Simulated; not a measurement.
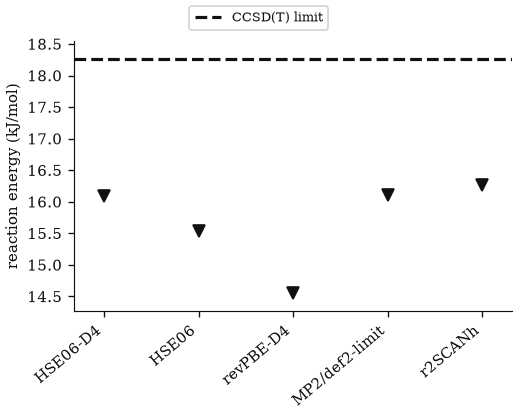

Electronic reaction energy of B₂SiNH₅O₂ (BO[Si]1(O)BN1) + AlCl₃ ([Cl][Al]([Cl])[Cl]) → BSiNH₃OCl (O[Si]1(Cl)BN1) + AlBH₂OCl₂ (B[O][Al]([Cl])[Cl]) (SMILES in brackets) at several levels (functionals in def2-TZVPP unless a basis is named), isolated molecules at PBE0-D4 triple-zeta geometries, minima by their frequencies, no zero-point or thermal terms. The line is frozen-core CCSD(T) at the basis limit (MP2 extrapolated from triple and quadruple zeta, plus CCSD(T) less MP2 in a smaller set). No dispersion term is added to HSE06 and r2SCANh.

### What range do the values span, the line included?

From 14.6 kJ/mol (revPBE-D4) to 18.3 kJ/mol (CCSD(T) limit).

### Which level comes closest to the line (CCSD(T) limit), and which misses most?

Closest r2SCANh (16.3 kJ/mol), against 18.3 kJ/mol; farthest revPBE-D4 (14.6 kJ/mol).

Note: one conformer of each flexible molecule.
